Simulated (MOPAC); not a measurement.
**SiH3S (SMILES [SiH3][S]) at MNDOD (COSMO dmso)**

What is the adiabatic doublet–quartet gap of SiH3S at MNDOD (COSMO dmso)? 

The results are computed with MOPAC 23.2.5.

9 further runs of the same task are left out: 4 that didn't finish, 5 set aside as unsound or not needed.

### Step 1. The molecule

SiH3S has 5 atoms, charge 0, and is taken as a doublet. As SMILES, `[SiH3][S]`. The shape is that of a GFN2-xTB optimisation. The run starts from this shape.

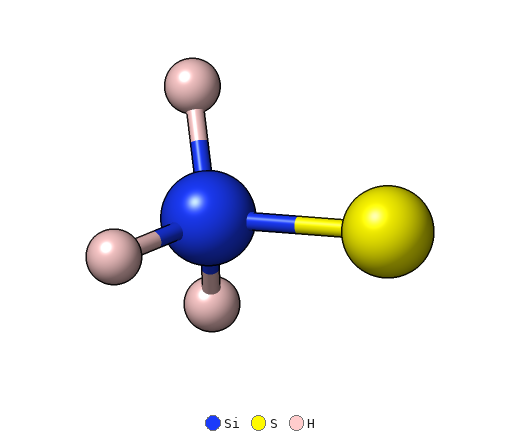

The structure, seen from a chosen angle (silicon blue, sulfur yellow, hydrogen pink).

### Step 2. A geometry optimisation at MNDOD (COSMO dmso)

The input, job.mop:

```
RELSCF=0.01 UHF HCORE GNORM=0.05 EPS=46.8 EF CYCLES=200 MNDOD AUX(PRECISION=9) THREADS=1
H3SSi charge 0
[SiH3][S]
Si
S 1 r2
H 1 r3 2 a3
H 1 r4 3 a4 2 d4
H 1 r5 3 a5 4 d5

r2 2.118860
r3 1.456401
a3 106.983220
r4 1.456554
a4 112.031990
d4 116.556670
r5 1.456903
a5 112.206540
d5 126.853380
```

Launch:

```
$ mopac job.mop
```

job.out:

```text
MOPAC v23.2.5
MNDOD CALCULATION RESULTS
[...]
 *  GNORM      - EXIT WHEN GRADIENT NORM DROPS BELOW 0.050
[...]
           Empirical Formula: H3 Si S  =     5 atoms
      MOLECULAR POINT GROUP   :   C3v
[...]
 CYCLE:     1 TIME:   0.016 TIME LEFT:  2.00D  GRAD.:    35.064 HEAT:  24.69821
[...]
 CYCLE:    13 TIME:   0.008 TIME LEFT:  2.00D  GRAD.:     0.038 HEAT:  22.81528
[...]
     SCF FIELD WAS ACHIEVED
[...]
          FINAL HEAT OF FORMATION =         22.81528 KCAL/MOL =      95.45913 KJ/MOL
          VAN DER WAALS AREA      =        101.78 SQUARE ANGSTROMS
          DIELECTRIC ENERGY       =         -0.14958 EV
          COSMO AREA              =        101.78 SQUARE ANGSTROMS
          COSMO VOLUME            =         89.27 CUBIC ANGSTROMS
          GRADIENT NORM           =          0.03760          =       0.01682 PER ATOM
          IONIZATION POTENTIAL    =         10.118329 EV
          ALPHA SOMO LUMO (EV)    =        -10.578  1.170
          BETA  SOMO LUMO (EV)    =        -10.118 -3.054
          NO. OF ALPHA ELECTRONS  =          7
          NO. OF BETA  ELECTRONS  =          6
          MOLECULAR WEIGHT        =         63.1692         POINT GROUP:  Cs
[...]
                             CARTESIAN COORDINATES
   1   Si        0.000000000     0.000000000     0.000000000
   2    S        2.099572958     0.000000000     0.000000000
   3    H       -0.535099453     1.312340528     0.000000000
   4    H       -0.437187615    -0.676025948     1.164269853
   5    H       -0.451549493    -0.673643361    -1.160498464
           Empirical Formula: H3 Si S  =     5 atoms
      MOLECULAR POINT GROUP   :   Cs
[...]
              NET ATOMIC CHARGES AND DIPOLE CONTRIBUTIONS
  ATOM NO.   TYPE          CHARGE      No. of ELECS.   s-Pop       p-Pop       d-Pop
    1         Si           0.973062        3.0269     1.02090     1.77481     0.23123
    2          S          -0.152492        6.1525     1.86120     4.26679     0.02450
    3          H          -0.279062        1.2791     1.27906
    4          H          -0.269769        1.2698     1.26977
    5          H          -0.271739        1.2717     1.27174
 DIPOLE           X         Y         Z       TOTAL
 POINT-CHG.     0.335    -0.004     0.006     0.335
 HYBRID        -0.736     0.024    -0.012     0.737
 SUM           -0.401     0.021    -0.006     0.402
[...]
                    (S**2)  =    0.755891
[...]
 * JOB ENDED NORMALLY *
[...]
```

Run time: 0.14 s. Hardware: 1 thread of Arm Neoverse V1, shared host.

Steps, from the record of the run:

| step | energy from the first frame kept (eV) |
| --- | --- |
| 0 | 0.0000 |
| 1 | -0.0455 |
| 2 | -0.0713 |
| 3 | -0.0733 |
| 4 | -0.0811 |
| 5 | -0.0812 |
| 6 | -0.0816 |
| 7 | -0.0816 |
| 8 | -0.0816 |
| 9 | -0.0817 |
| 10 | -0.0816 |
| 11 | -0.0817 |
| 12 | -0.0817 |

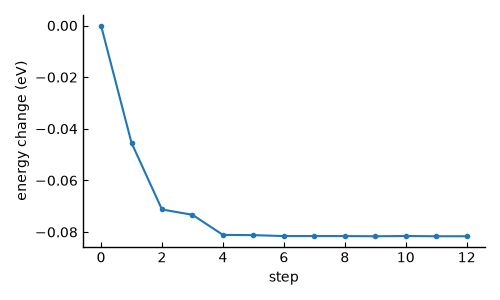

Energy along the run.

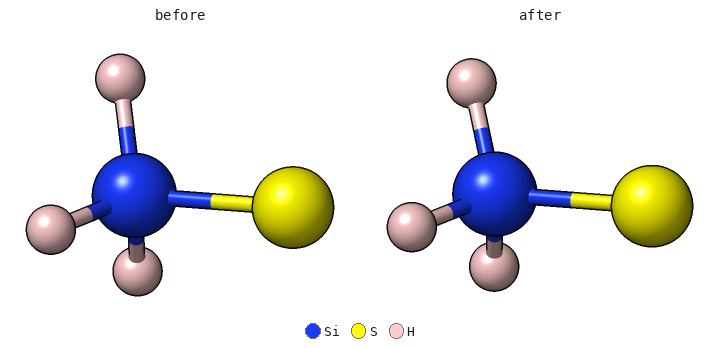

Before and after, at one scale.

After the run. Bond lengths: Si1–S2 2.100 Å, Si1–H3 1.417 Å, Si1–H4 1.416 Å, Si1–H5 1.416 Å. Angles: S2–Si1–H3 112.2°, S2–Si1–H4 108.0°, S2–Si1–H5 108.6°, H3–Si1–H4 109.0°, H3–Si1–H5 108.7°, H4–Si1–H5 110.4°.

### Step 3. The quartet

The input, input.mop:

```
MNDOD EF GNORM=0.05 CYCLES=200 QUARTET UHF HCORE EPS=46.8 RELSCF=0.01 THREADS=1 AUX(PRECISION=6)
MNDOD optimise

Si
S 1 r2
H 1 r3 2 a3
H 1 r4 3 a4 2 d4
H 1 r5 3 a5 4 d5

r2 2.118860
r3 1.456401
a3 106.983220
r4 1.456554
a4 112.031990
d4 116.556670
r5 1.456903
a5 112.206540
d5 126.853380
```

Launch:

```
$ mopac input.mop
```

input.out:

```text
MOPAC v23.2.5
MNDOD CALCULATION RESULTS
[...]
 *  GNORM      - EXIT WHEN GRADIENT NORM DROPS BELOW 0.050
[...]
           Empirical Formula: H3 Si S  =     5 atoms
      MOLECULAR POINT GROUP   :   C3v
[...]
 CYCLE:     1 TIME:   0.016 TIME LEFT:  2.00D  GRAD.:    95.979 HEAT:  111.1054
[...]
 CYCLE:    21 TIME:   0.008 TIME LEFT:  2.00D  GRAD.:     0.040 HEAT:  95.32441
[...]
     SCF FIELD WAS ACHIEVED
[...]
          FINAL HEAT OF FORMATION =         95.32441 KCAL/MOL =     398.83732 KJ/MOL
          VAN DER WAALS AREA      =        105.86 SQUARE ANGSTROMS
          DIELECTRIC ENERGY       =         -0.38431 EV
          COSMO AREA              =        105.86 SQUARE ANGSTROMS
          COSMO VOLUME            =         93.44 CUBIC ANGSTROMS
          GRADIENT NORM           =          0.04018          =       0.01797 PER ATOM
          IONIZATION POTENTIAL    =          7.152986 EV
          ALPHA SOMO LUMO (EV)    =         -7.153  2.586
          BETA  SOMO LUMO (EV)    =        -10.034 -2.116
          NO. OF ALPHA ELECTRONS  =          8
          NO. OF BETA  ELECTRONS  =          5
          MOLECULAR WEIGHT        =         63.1692         POINT GROUP:  Cs
[...]
                             CARTESIAN COORDINATES
   1   Si        0.000000000     0.000000000     0.000000000
   2    S        2.417705135     0.000000000     0.000000000
   3    H       -0.229889423     1.418505017     0.000000000
   4    H       -0.244391710    -0.433151991     1.347910450
   5    H       -1.068647292    -0.561897936    -0.787776277
           Empirical Formula: H3 Si S  =     5 atoms
      MOLECULAR POINT GROUP   :   Cs
[...]
              NET ATOMIC CHARGES AND DIPOLE CONTRIBUTIONS
  ATOM NO.   TYPE          CHARGE      No. of ELECS.   s-Pop       p-Pop       d-Pop
    1         Si           0.495665        3.5043     1.26428     2.06111     0.17895
    2          S           0.404239        5.5958     1.90469     3.67601     0.01507
    3          H          -0.292259        1.2923     1.29226
    4          H          -0.290244        1.2902     1.29024
    5          H          -0.317400        1.3174     1.31740
 DIPOLE           X         Y         Z       TOTAL
 POINT-CHG.     6.987    -0.531    -0.678     7.039
 HYBRID        -1.960     0.318     0.428     2.031
 SUM            5.027    -0.213    -0.250     5.037
[...]
                    (S**2)  =    3.758511
[...]
 * JOB ENDED NORMALLY *
[...]
```

Wall time 0.24 s (1 thread of Arm Neoverse V1, shared host).

The path in brief:

| step | energy from the first frame kept (eV) |
| --- | --- |
| 0 | 0.0000 |
| 1 | -0.3595 |
| 2 | -0.6316 |
| 3 | -0.6695 |
| 4 | -0.6741 |
| 5 | -0.6749 |
| 6 | -0.6760 |
| 7 | -0.6761 |
| 8 | -0.6764 |
| 9 | -0.6765 |
| 10 | -0.6780 |
| 11 | -0.6786 |
| 12 | -0.6836 |
| 13 | -0.6836 |
| 14 | -0.6839 |
| 15 | -0.6842 |
| 16 | -0.6841 |
| 17 | -0.6844 |
| 18 | -0.6843 |
| 19 | -0.6844 |
| 20 | -0.6843 |

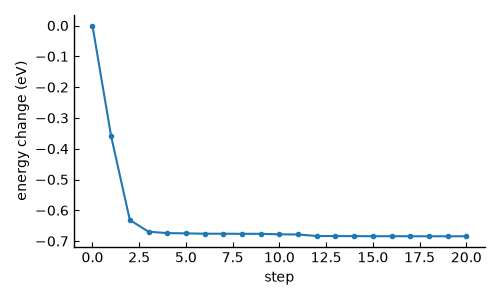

Energy along the run.

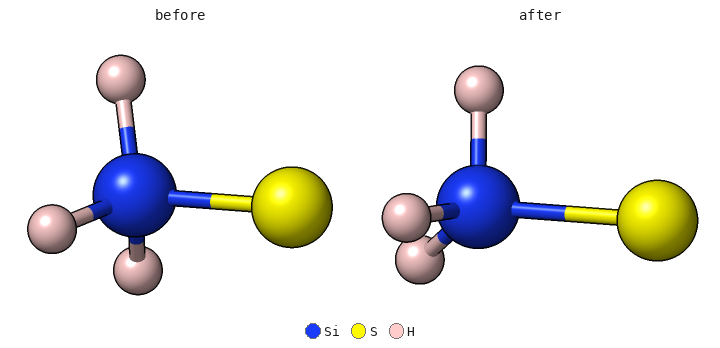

Before and after, at one scale.

After the run. Bond lengths: Si1–S2 2.418 Å, Si1–H3 1.437 Å, Si1–H4 1.437 Å, Si1–H5 1.442 Å. Angles: S2–Si1–H3 99.2°, S2–Si1–H4 99.8°, S2–Si1–H5 137.8°, H3–Si1–H4 105.7°, H3–Si1–H5 105.4°, H4–Si1–H5 105.6°.

### Step 4. Results

Level: MNDOD (COSMO dmso).

```
                                                              quantity          value
                                                doublet: dipole moment         0.40 D
                                   doublet: HOMO energy (over α and β)      -10.12 eV
                                   doublet: LUMO energy (over α and β)       -3.05 eV
                                            doublet: heat of formation  22.8 kcal/mol
                                                         doublet: ⟨S²⟩          0.756
                                                quartet: dipole moment         5.04 D
                                   quartet: HOMO energy (over α and β)       -7.15 eV
                                   quartet: LUMO energy (over α and β)       -2.12 eV
                                            quartet: heat of formation  95.3 kcal/mol
                                                         quartet: ⟨S²⟩          3.759
adiabatic energy of the quartet above the doublet (no zero-point term)       3.144 eV
```

**Reading.** The adiabatic energy of the quartet above the doublet (no zero-point term) is 3.14 eV (73 kcal/mol). The optimisation (doublet) took 12 steps and changed the energy by -0.082 eV. The optimisation (quartet) took 20 steps and changed the energy by -0.684 eV.
